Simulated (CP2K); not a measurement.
# Vinylacetonitrile: bond lengths and angles

Vinylacetonitrile (C₄H₅N), its geometry optimised with PBE in CP2K. Hydrogen atoms carry no label.

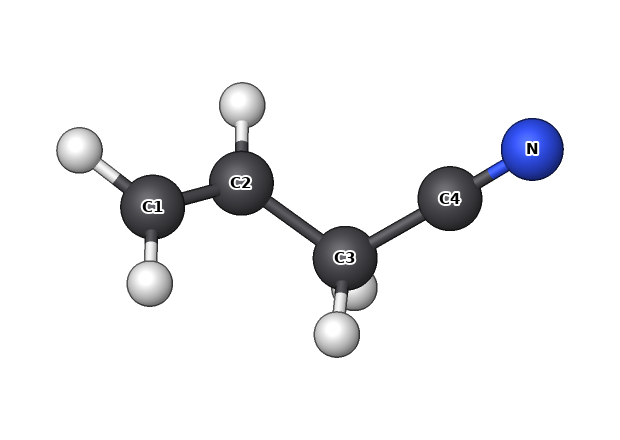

The atoms other than hydrogen don't lie in one plane. Among the bonds without hydrogen the shortest is a C–N bond with 1.164 Å, the longest a C–C bond with 1.513 Å. As a rule a carbon–carbon single bond measures about 1.54 Å, a double bond 1.34 Å and a triple bond 1.20 Å, so the lengths tell the bonds apart.

| bond | length (Å) |
| --- | --- |
| C1–C2 | 1.334 |
| C2–C3 | 1.513 |
| C3–C4 | 1.464 |
| C4–N | 1.164 |

```
   angle  degrees
C1–C2–C3    124.1
C2–C3–C4    112.2
 C3–C4–N    178.8
```

The run (CP2K, relaxation, PBE, C4H5N, 10 atoms, basis TZV2P-MOLOPT) took 78 s on 2 threads of Arm Neoverse V1, shared host.
